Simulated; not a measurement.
CH4NSi: molecular dynamics (part 1 of 5)

The run: molecular dynamics of CH4NSi, multiplicity 2. Method and program: UKS PBE0/6-31G*.

It belongs to a series of runs on one base structure; here: dynamics from the highest image of the converged band.

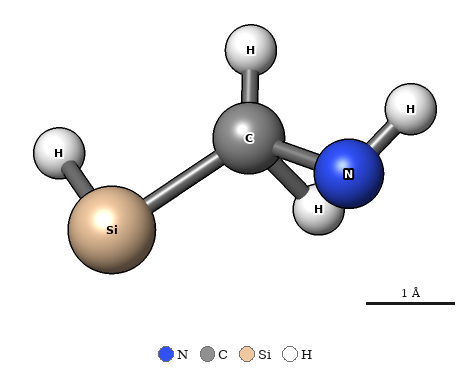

Figure 1. The structure as given in the input (ball-and-stick view, seen at a tilt).

### Key numbers

```json
{"quantity": "outcome", "value": "finished"}
{"quantity": "mean temperature over the second half", "value": "1110 K"}
{"quantity": "trajectory", "value": "200 steps, 100 fs"}
{"quantity": "ensemble", "value": "nve"}
{"quantity": "temperature in the input", "value": "100.0 K"}
{"quantity": "time step", "value": "0.5 fs"}
{"quantity": "potential energy (last step)", "value": "−10458.4404 eV"}
{"quantity": "mean-field energy (last step)", "value": "−10458.4404 eV"}
{"quantity": "⟨S²⟩ (last step)", "value": "0.770"}
{"quantity": "largest force (length of the vector) (last step)", "value": "3.364 eV/Å"}
{"quantity": "hardware", "value": "1 thread of Arm Neoverse V2, 24 GiB of memory available, shared host"}
{"quantity": "wall time", "value": "8.1 min"}
{"quantity": "peak memory", "value": "0.13 GiB"}
```

### Notes

So short a trajectory is not equilibrated.

### The input
```yaml
crystal:
  periodic: [false, false, false]
  atoms:
    - { symbol: "N", position_ang: [-0.97247, 0.693296, -0.77995] }
    - { symbol: C, position_ang: [0.063302, 0.169364, 0.039766] }
    - { symbol: Si, position_ang: [1.341789, -1.029895, -0.660485] }
    - { symbol: H, position_ang: [-0.968033, -0.484902, -0.168105] }
    - { symbol: H, position_ang: [-1.510793, 1.366988, -0.223471] }
    - { symbol: H, position_ang: [0.163298, 0.593669, 1.046384] }
    - { symbol: H, position_ang: [1.882896, -1.308511, 0.745862] }
magnetization:
  spin_polarized: true
  initial_magnetization: 1
basis:
  gaussian: { orbitals: "6-31G*" }
hamiltonian:
  xc: pbe0
md:
  timestep: 0.5
  n_steps: 200
  ensemble: nve
  temperature: 100.0
  initial_velocities: maxwell_boltzmann
  seed: 10232
```

Launched with:
```bash
dft run input.yaml --threads 1 --pin off --max-ram 2048MiB --backend cpu --events-out ev --progress --plain --runs-dir out
```

### Log
```
Engine: dft, aarch64-unknown-linux-gnu
Functional definition: PBE0
  parameter a = 0.25
  parameter kappa = 0.804
  parameter beta = 0.06672455060314922
  exchange = (1 - a)*pbe_x(kappa = kappa, mu = beta*pi^2/3) + a*exact_x
  correlation = pbe_c(beta = beta)
634 factors; integrals over basis functions are off by at most 4.6e-4 eV
mean field evaluation 1: about -10452.8644 eV, gradient 3.1e1 eV
mean field evaluation 2: about -10424.6337 eV, gradient 6.8e1 eV
mean field evaluation 4: about -10457.5281 eV, gradient 5.2e0 eV
mean field evaluation 8: about -10457.7101 eV, gradient 2.7e-1 eV
mean field evaluation 16: about -10457.7125 eV, gradient 4.5e-3 eV
mean field -10457.71247350 eV, -384.3138449090 hartree, gradient 5.2e-5 eV, S^2 0.779426; 2 other end points of the search recorded, 0 dependent functions left out
the calculation of the forces begins
reference -10457.71249359 eV, -384.3138456473 hartree; 16, 15 occupied and 41, 42 virtual orbitals, 634 factors
md step     0: t =     0.00 fs  T =   100.0 K  F+E_penalty+E_count = -10457.71247350 eV  E_kin = 0.064630 eV  conserved = -10457.64784350 eV  (48 SCF iters)
these checks for a lower state are left out or cut short: starts, cluster_reference, orbital_swaps, neighbouring_geometries, increment
634 factors; integrals over basis functions are off by at most 4.6e-4 eV
mean field evaluation 32: about -10457.7105 eV, gradient 1.2e-3 eV
mean field -10457.71046874 eV, -384.3137712356 hartree, gradient 2.4e-5 eV, S^2 0.780205; 0 other end points of the search recorded, 0 dependent functions left out
the calculation of the forces begins
reference -10457.71048884 eV, -384.3137719739 hartree; 16, 15 occupied and 41, 42 virtual orbitals, 634 factors
md step     1: t =     0.50 fs  T =    97.0 K  F+E_penalty+E_count = -10457.71046874 eV  E_kin = 0.062671 eV  conserved = -10457.64779796 eV  (34 SCF iters)
[... from here on the SCF iterations and repeated set-up lines of each step are left out, up to the last step ...]
md step     2: t =     1.00 fs  T =    88.5 K  F+E_penalty+E_count = -10457.70490619 eV  E_kin = 0.057210 eV  conserved = -10457.64769642 eV  (36 SCF iters)
md step     3: t =     1.50 fs  T =    77.0 K  F+E_penalty+E_count = -10457.69734850 eV  E_kin = 0.049776 eV  conserved = -10457.64757281 eV  (34 SCF iters)
md step     4: t =     2.00 fs  T =    65.4 K  F+E_penalty+E_count = -10457.68972318 eV  E_kin = 0.042260 eV  conserved = -10457.64746285 eV  (34 SCF iters)
md step     5: t =     2.50 fs  T =    56.3 K  F+E_penalty+E_count = -10457.68375860 eV  E_kin = 0.036365 eV  conserved = -10457.64739410 eV  (35 SCF iters)
md step     6: t =     3.00 fs  T =    51.3 K  F+E_penalty+E_count = -10457.68054202 eV  E_kin = 0.033162 eV  conserved = -10457.64738008 eV  (34 SCF iters)
md step     7: t =     3.50 fs  T =    50.9 K  F+E_penalty+E_count = -10457.68030098 eV  E_kin = 0.032883 eV  conserved = -10457.64741845 eV  (36 SCF iters)
md step     8: t =     4.00 fs  T =    54.1 K  F+E_penalty+E_count = -10457.68243624 eV  E_kin = 0.034942 eV  conserved = -10457.64749388 eV  (35 SCF iters)
md step     9: t =     4.50 fs  T =    59.1 K  F+E_penalty+E_count = -10457.68576424 eV  E_kin = 0.038181 eV  conserved = -10457.64758322 eV  (36 SCF iters)
md step    10: t =     5.00 fs  T =    63.8 K  F+E_penalty+E_count = -10457.68889021 eV  E_kin = 0.041230 eV  conserved = -10457.64766009 eV  (35 SCF iters)
md step    11: t =     5.50 fs  T =    66.4 K  F+E_penalty+E_count = -10457.69062967 eV  E_kin = 0.042930 eV  conserved = -10457.64770008 eV  (34 SCF iters)
md step    12: t =     6.00 fs  T =    66.1 K  F+E_penalty+E_count = -10457.69039596 eV  E_kin = 0.042710 eV  conserved = -10457.64768578 eV  (34 SCF iters)
md step    13: t =     6.50 fs  T =    63.2 K  F+E_penalty+E_count = -10457.68846345 eV  E_kin = 0.040849 eV  conserved = -10457.64761428 eV  (36 SCF iters)
md step    14: t =     7.00 fs  T =    59.6 K  F+E_penalty+E_count = -10457.68599720 eV  E_kin = 0.038495 eV  conserved = -10457.64750264 eV  (34 SCF iters)
md step    15: t =     7.50 fs  T =    57.8 K  F+E_penalty+E_count = -10457.68477148 eV  E_kin = 0.037385 eV  conserved = -10457.64738641 eV  (36 SCF iters)
md step    16: t =     8.00 fs  T =    60.8 K  F+E_penalty+E_count = -10457.68661369 eV  E_kin = 0.039307 eV  conserved = -10457.64730640 eV  (34 SCF iters)
md step    17: t =     8.50 fs  T =    70.4 K  F+E_penalty+E_count = -10457.69278320 eV  E_kin = 0.045496 eV  conserved = -10457.64728723 eV  (34 SCF iters)
md step    18: t =     9.00 fs  T =    87.1 K  F+E_penalty+E_count = -10457.70360352 eV  E_kin = 0.056282 eV  conserved = -10457.64732163 eV  (34 SCF iters)
md step    19: t =     9.50 fs  T =   110.2 K  F+E_penalty+E_count = -10457.71858105 eV  E_kin = 0.071209 eV  conserved = -10457.64737189 eV  (35 SCF iters)
md step    20: t =    10.00 fs  T =   138.6 K  F+E_penalty+E_count = -10457.73698308 eV  E_kin = 0.089593 eV  conserved = -10457.64739012 eV  (35 SCF iters)
md step    21: t =    10.50 fs  T =   172.1 K  F+E_penalty+E_count = -10457.75857818 eV  E_kin = 0.111235 eV  conserved = -10457.64734272 eV  (32 SCF iters)
md step    22: t =    11.00 fs  T =   211.9 K  F+E_penalty+E_count = -10457.78416421 eV  E_kin = 0.136937 eV  conserved = -10457.64722711 eV  (38 SCF iters)
md step    23: t =    11.50 fs  T =   260.8 K  F+E_penalty+E_count = -10457.81563791 eV  E_kin = 0.168567 eV  conserved = -10457.64707128 eV  (37 SCF iters)
md step    24: t =    12.00 fs  T =   322.9 K  F+E_penalty+E_count = -10457.85559522 eV  E_kin = 0.208672 eV  conserved = -10457.64692308 eV  (36 SCF iters)
md step    25: t =    12.50 fs  T =   402.0 K  F+E_penalty+E_count = -10457.90662503 eV  E_kin = 0.259791 eV  conserved = -10457.64683409 eV  (37 SCF iters)
md step    26: t =    13.00 fs  T =   500.8 K  F+E_penalty+E_count = -10457.97053014 eV  E_kin = 0.323683 eV  conserved = -10457.64684718 eV  (54 SCF iters)
md step    27: t =    13.50 fs  T =   620.0 K  F+E_penalty+E_count = -10458.04767313 eV  E_kin = 0.400686 eV  conserved = -10457.64698710 eV  (40 SCF iters)
md step    28: t =    14.00 fs  T =   757.1 K  F+E_penalty+E_count = -10458.13658242 eV  E_kin = 0.489326 eV  conserved = -10457.64725680 eV  (40 SCF iters)
md step    29: t =    14.50 fs  T =   907.1 K  F+E_penalty+E_count = -10458.23388070 eV  E_kin = 0.586245 eV  conserved = -10457.64763573 eV  (43 SCF iters)
md step    30: t =    15.00 fs  T =  1062.2 K  F+E_penalty+E_count = -10458.33455435 eV  E_kin = 0.686471 eV  conserved = -10457.64808378 eV  (40 SCF iters)
md step    31: t =    15.50 fs  T =  1213.0 K  F+E_penalty+E_count = -10458.43252803 eV  E_kin = 0.783982 eV  conserved = -10457.64854621 eV  (61 SCF iters)
md step    32: t =    16.00 fs  T =  1350.0 K  F+E_penalty+E_count = -10458.52146606 eV  E_kin = 0.872503 eV  conserved = -10457.64896292 eV  (41 SCF iters)
md step    33: t =    16.50 fs  T =  1464.3 K  F+E_penalty+E_count = -10458.59566938 eV  E_kin = 0.946391 eV  conserved = -10457.64927858 eV  (38 SCF iters)
md step    34: t =    17.00 fs  T =  1549.5 K  F+E_penalty+E_count = -10458.65090584 eV  E_kin = 1.001452 eV  conserved = -10457.64945352 eV  (50 SCF iters)
md step    35: t =    17.50 fs  T =  1602.2 K  F+E_penalty+E_count = -10458.68499566 eV  E_kin = 1.035520 eV  conserved = -10457.64947544 eV  (39 SCF iters)
md step    36: t =    18.00 fs  T =  1622.5 K  F+E_penalty+E_count = -10458.69797743 eV  E_kin = 1.048611 eV  conserved = -10457.64936634 eV  (40 SCF iters)
md step    37: t =    18.50 fs  T =  1613.2 K  F+E_penalty+E_count = -10458.69176990 eV  E_kin = 1.042597 eV  conserved = -10457.64917278 eV  (42 SCF iters)
md step    38: t =    19.00 fs  T =  1579.0 K  F+E_penalty+E_count = -10458.66945396 eV  E_kin = 1.020504 eV  conserved = -10457.64895020 eV  (43 SCF iters)
md step    39: t =    19.50 fs  T =  1525.1 K  F+E_penalty+E_count = -10458.63443617 eV  E_kin = 0.985694 eV  conserved = -10457.64874212 eV  (40 SCF iters)
md step    40: t =    20.00 fs  T =  1456.4 K  F+E_penalty+E_count = -10458.58980788 eV  E_kin = 0.941243 eV  conserved = -10457.64856493 eV  (41 SCF iters)
md step    41: t =    20.50 fs  T =  1376.6 K  F+E_penalty+E_count = -10458.53811499 eV  E_kin = 0.889706 eV  conserved = -10457.64840895 eV  (39 SCF iters)
md step    42: t =    21.00 fs  T =  1289.2 K  F+E_penalty+E_count = -10458.48150079 eV  E_kin = 0.833242 eV  conserved = -10457.64825911 eV  (40 SCF iters)
md step    43: t =    21.50 fs  T =  1197.4 K  F+E_penalty+E_count = -10458.42195849 eV  E_kin = 0.773849 eV  conserved = -10457.64810902 eV  (41 SCF iters)
md step    44: t =    22.00 fs  T =  1104.0 K  F+E_penalty+E_count = -10458.36147510 eV  E_kin = 0.713513 eV  conserved = -10457.64796196 eV  (40 SCF iters)
md step    45: t =    22.50 fs  T =  1012.2 K  F+E_penalty+E_count = -10458.30202113 eV  E_kin = 0.654195 eV  conserved = -10457.64782567 eV  (40 SCF iters)
md step    46: t =    23.00 fs  T =   924.9 K  F+E_penalty+E_count = -10458.24544875 eV  E_kin = 0.597740 eV  conserved = -10457.64770892 eV  (37 SCF iters)
md step    47: t =    23.50 fs  T =   844.4 K  F+E_penalty+E_count = -10458.19337121 eV  E_kin = 0.545754 eV  conserved = -10457.64761711 eV  (35 SCF iters)
md step    48: t =    24.00 fs  T =   772.9 K  F+E_penalty+E_count = -10458.14708173 eV  E_kin = 0.499531 eV  conserved = -10457.64755098 eV  (37 SCF iters)
md step    49: t =    24.50 fs  T =   711.8 K  F+E_penalty+E_count = -10458.10752730 eV  E_kin = 0.460018 eV  conserved = -10457.64750906 eV  (35 SCF iters)
md step    50: t =    25.00 fs  T =   662.0 K  F+E_penalty+E_count = -10458.07531515 eV  E_kin = 0.427826 eV  conserved = -10457.64748943 eV  (37 SCF iters)
md step    51: t =    25.50 fs  T =   623.9 K  F+E_penalty+E_count = -10458.05073018 eV  E_kin = 0.403240 eV  conserved = -10457.64748984 eV  (34 SCF iters)
md step    52: t =    26.00 fs  T =   597.7 K  F+E_penalty+E_count = -10458.03376665 eV  E_kin = 0.386262 eV  conserved = -10457.64750503 eV  (36 SCF iters)
md step    53: t =    26.50 fs  T =   582.8 K  F+E_penalty+E_count = -10458.02420536 eV  E_kin = 0.376679 eV  conserved = -10457.64752619 eV  (36 SCF iters)
md step    54: t =    27.00 fs  T =   579.0 K  F+E_penalty+E_count = -10458.02175884 eV  E_kin = 0.374220 eV  conserved = -10457.64753922 eV  (34 SCF iters)
md step    55: t =    27.50 fs  T =   586.0 K  F+E_penalty+E_count = -10458.02628857 eV  E_kin = 0.378760 eV  conserved = -10457.64752891 eV  (34 SCF iters)
md step    56: t =    28.00 fs  T =   604.3 K  F+E_penalty+E_count = -10458.03804020 eV  E_kin = 0.390556 eV  conserved = -10457.64748422 eV  (34 SCF iters)
md step    57: t =    28.50 fs  T =   635.0 K  F+E_penalty+E_count = -10458.05780132 eV  E_kin = 0.410394 eV  conserved = -10457.64740703 eV  (34 SCF iters)
md step    58: t =    29.00 fs  T =   680.1 K  F+E_penalty+E_count = -10458.08685545 eV  E_kin = 0.439537 eV  conserved = -10457.64731821 eV  (34 SCF iters)
md step    59: t =    29.50 fs  T =   741.7 K  F+E_penalty+E_count = -10458.12664623 eV  E_kin = 0.479390 eV  conserved = -10457.64725609 eV  (33 SCF iters)
md step    60: t =    30.00 fs  T =   821.5 K  F+E_penalty+E_count = -10458.17817898 eV  E_kin = 0.530913 eV  conserved = -10457.64726611 eV  (33 SCF iters)
md step    61: t =    30.50 fs  T =   919.0 K  F+E_penalty+E_count = -10458.24132598 eV  E_kin = 0.593941 eV  conserved = -10457.64738478 eV  (34 SCF iters)
md step    62: t =    31.00 fs  T =  1031.5 K  F+E_penalty+E_count = -10458.31428297 eV  E_kin = 0.666657 eV  conserved = -10457.64762612 eV  (34 SCF iters)
md step    63: t =    31.50 fs  T =  1153.3 K  F+E_penalty+E_count = -10458.39338379 eV  E_kin = 0.745407 eV  conserved = -10457.64797700 eV  (35 SCF iters)
md step    64: t =    32.00 fs  T =  1276.4 K  F+E_penalty+E_count = -10458.47335110 eV  E_kin = 0.824952 eV  conserved = -10457.64839885 eV  (34 SCF iters)
md step    65: t =    32.50 fs  T =  1391.2 K  F+E_penalty+E_count = -10458.54794056 eV  E_kin = 0.899107 eV  conserved = -10457.64883376 eV  (34 SCF iters)
md step    66: t =    33.00 fs  T =  1487.9 K  F+E_penalty+E_count = -10458.61085978 eV  E_kin = 0.961644 eV  conserved = -10457.64921548 eV  (34 SCF iters)
md step    67: t =    33.50 fs  T =  1558.6 K  F+E_penalty+E_count = -10458.65678372 eV  E_kin = 1.007301 eV  conserved = -10457.64948318 eV  (33 SCF iters)
md step    68: t =    34.00 fs  T =  1597.8 K  F+E_penalty+E_count = -10458.68224257 eV  E_kin = 1.032645 eV  conserved = -10457.64959783 eV  (33 SCF iters)
md step    69: t =    34.50 fs  T =  1603.9 K  F+E_penalty+E_count = -10458.68614915 eV  E_kin = 1.036596 eV  conserved = -10457.64955275 eV  (38 SCF iters)
md step    70: t =    35.00 fs  T =  1578.9 K  F+E_penalty+E_count = -10458.66982484 eV  E_kin = 1.020449 eV  conserved = -10457.64937535 eV  (37 SCF iters)
md step    71: t =    35.50 fs  T =  1527.8 K  F+E_penalty+E_count = -10458.63653356 eV  E_kin = 0.987418 eV  conserved = -10457.64911554 eV  (37 SCF iters)
md step    72: t =    36.00 fs  T =  1457.3 K  F+E_penalty+E_count = -10458.59069458 eV  E_kin = 0.941865 eV  conserved = -10457.64882996 eV  (40 SCF iters)
md step    73: t =    36.50 fs  T =  1374.7 K  F+E_penalty+E_count = -10458.53702029 eV  E_kin = 0.888455 eV  conserved = -10457.64856519 eV  (37 SCF iters)
md step    74: t =    37.00 fs  T =  1286.5 K  F+E_penalty+E_count = -10458.47982427 eV  E_kin = 0.831478 eV  conserved = -10457.64834585 eV  (38 SCF iters)
md step    75: t =    37.50 fs  T =  1198.3 K  F+E_penalty+E_count = -10458.42266457 eV  E_kin = 0.774492 eV  conserved = -10457.64817230 eV  (39 SCF iters)
md step    76: t =    38.00 fs  T =  1114.5 K  F+E_penalty+E_count = -10458.36835155 eV  E_kin = 0.720324 eV  conserved = -10457.64802740 eV  (40 SCF iters)
md step    77: t =    38.50 fs  T =  1038.7 K  F+E_penalty+E_count = -10458.31921819 eV  E_kin = 0.671329 eV  conserved = -10457.64788871 eV  (39 SCF iters)
md step    78: t =    39.00 fs  T =   974.3 K  F+E_penalty+E_count = -10458.27745332 eV  E_kin = 0.629708 eV  conserved = -10457.64774512 eV  (42 SCF iters)
md step    79: t =    39.50 fs  T =   924.7 K  F+E_penalty+E_count = -10458.24525378 eV  E_kin = 0.597644 eV  conserved = -10457.64760968 eV  (41 SCF iters)
md step    80: t =    40.00 fs  T =   892.9 K  F+E_penalty+E_count = -10458.22461411 eV  E_kin = 0.577093 eV  conserved = -10457.64752160 eV  (41 SCF iters)
md step    81: t =    40.50 fs  T =   880.7 K  F+E_penalty+E_count = -10458.21673408 eV  E_kin = 0.569199 eV  conserved = -10457.64753472 eV  (41 SCF iters)
md step    82: t =    41.00 fs  T =   887.4 K  F+E_penalty+E_count = -10458.22122768 eV  E_kin = 0.573531 eV  conserved = -10457.64769697 eV  (41 SCF iters)
md step    83: t =    41.50 fs  T =   908.9 K  F+E_penalty+E_count = -10458.23545522 eV  E_kin = 0.587427 eV  conserved = -10457.64802823 eV  (43 SCF iters)
md step    84: t =    42.00 fs  T =   937.4 K  F+E_penalty+E_count = -10458.25431685 eV  E_kin = 0.605814 eV  conserved = -10457.64850269 eV  (40 SCF iters)
md step    85: t =    42.50 fs  T =   962.0 K  F+E_penalty+E_count = -10458.27078727 eV  E_kin = 0.621757 eV  conserved = -10457.64903036 eV  (43 SCF iters)
md step    86: t =    43.00 fs  T =   971.7 K  F+E_penalty+E_count = -10458.27745796 eV  E_kin = 0.628020 eV  conserved = -10457.64943765 eV  (43 SCF iters)
md step    87: t =    43.50 fs  T =   959.1 K  F+E_penalty+E_count = -10458.26931043 eV  E_kin = 0.619838 eV  conserved = -10457.64947195 eV  (43 SCF iters)
md step    88: t =    44.00 fs  T =   926.1 K  F+E_penalty+E_count = -10458.24745674 eV  E_kin = 0.598550 eV  conserved = -10457.64890682 eV  (43 SCF iters)
md step    89: t =    44.50 fs  T =   888.6 K  F+E_penalty+E_count = -10458.22208558 eV  E_kin = 0.574292 eV  conserved = -10457.64779310 eV  (43 SCF iters)
md step    90: t =    45.00 fs  T =   873.2 K  F+E_penalty+E_count = -10458.21099990 eV  E_kin = 0.564318 eV  conserved = -10457.64668207 eV  (44 SCF iters)
md step    91: t =    45.50 fs  T =   904.6 K  F+E_penalty+E_count = -10458.23102969 eV  E_kin = 0.584615 eV  conserved = -10457.64641481 eV  (57 SCF iters)
md step    92: t =    46.00 fs  T =   988.0 K  F+E_penalty+E_count = -10458.28592498 eV  E_kin = 0.638532 eV  conserved = -10457.64739287 eV  (80 SCF iters)
md step    93: t =    46.50 fs  T =  1101.4 K  F+E_penalty+E_count = -10458.36091201 eV  E_kin = 0.711806 eV  conserved = -10457.64910578 eV  (55 SCF iters)
md step    94: t =    47.00 fs  T =  1206.1 K  F+E_penalty+E_count = -10458.43007998 eV  E_kin = 0.779494 eV  conserved = -10457.65058585 eV  (43 SCF iters)
md step    95: t =    47.50 fs  T =  1267.4 K  F+E_penalty+E_count = -10458.47034532 eV  E_kin = 0.819135 eV  conserved = -10457.65121024 eV  (43 SCF iters)
md step    96: t =    48.00 fs  T =  1268.6 K  F+E_penalty+E_count = -10458.47089154 eV  E_kin = 0.819922 eV  conserved = -10457.65096989 eV  (43 SCF iters)
md step    97: t =    48.50 fs  T =  1212.6 K  F+E_penalty+E_count = -10458.43390798 eV  E_kin = 0.783708 eV  conserved = -10457.65019973 eV  (44 SCF iters)
md step    98: t =    49.00 fs  T =  1115.2 K  F+E_penalty+E_count = -10458.37001358 eV  E_kin = 0.720757 eV  conserved = -10457.64925642 eV  (43 SCF iters)
md step    99: t =    49.50 fs  T =   997.4 K  F+E_penalty+E_count = -10458.29300044 eV  E_kin = 0.644628 eV  conserved = -10457.64837256 eV  (43 SCF iters)
md step   100: t =    50.00 fs  T =   879.7 K  F+E_penalty+E_count = -10458.21618215 eV  E_kin = 0.568522 eV  conserved = -10457.64766030 eV  (43 SCF iters)
md step   101: t =    50.50 fs  T =   778.8 K  F+E_penalty+E_count = -10458.15051079 eV  E_kin = 0.503357 eV  conserved = -10457.64715400 eV  (43 SCF iters)
md step   102: t =    51.00 fs  T =   707.2 K  F+E_penalty+E_count = -10458.10389519 eV  E_kin = 0.457047 eV  conserved = -10457.64684831 eV  (43 SCF iters)
md step   103: t =    51.50 fs  T =   672.2 K  F+E_penalty+E_count = -10458.08117863 eV  E_kin = 0.434458 eV  conserved = -10457.64672031 eV  (52 SCF iters)
md step   104: t =    52.00 fs  T =   677.2 K  F+E_penalty+E_count = -10458.08443199 eV  E_kin = 0.437689 eV  conserved = -10457.64674337 eV  (43 SCF iters)
md step   105: t =    52.50 fs  T =   721.7 K  F+E_penalty+E_count = -10458.11333566 eV  E_kin = 0.466436 eV  conserved = -10457.64690001 eV  (43 SCF iters)
md step   106: t =    53.00 fs  T =   801.9 K  F+E_penalty+E_count = -10458.16545297 eV  E_kin = 0.518261 eV  conserved = -10457.64719243 eV  (51 SCF iters)
md step   107: t =    53.50 fs  T =   910.7 K  F+E_penalty+E_count = -10458.23623434 eV  E_kin = 0.588588 eV  conserved = -10457.64764679 eV  (49 SCF iters)
md step   108: t =    54.00 fs  T =  1037.3 K  F+E_penalty+E_count = -10458.31870009 eV  E_kin = 0.670396 eV  conserved = -10457.64830390 eV  (41 SCF iters)
```
